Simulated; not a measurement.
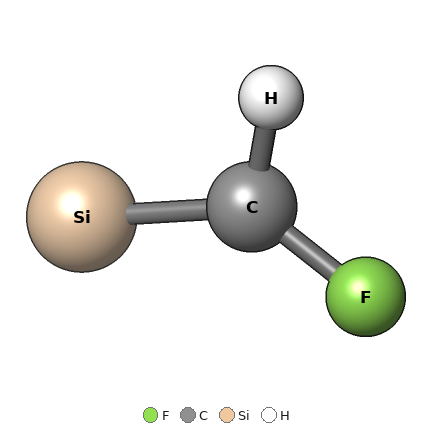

The computed structure is the end point of a PBE0-D4/def2-TZVP optimisation. No frequency run is at hand to confirm it as a minimum. Properties computed with RKS PBE0-D4/def2-TZVPP.

What is the LUMO energy (Kohn–Sham orbital)?

−3.11 eV.

Give the HOMO energy (Kohn–Sham orbital) at this level.

−6.41 eV.

The PBE0-D4/def2-TZVPP run behind this (4 atoms in its input) took 1 s on 2 threads of Arm Neoverse V1. The host was shared, so the time is rough. The program was a development build.
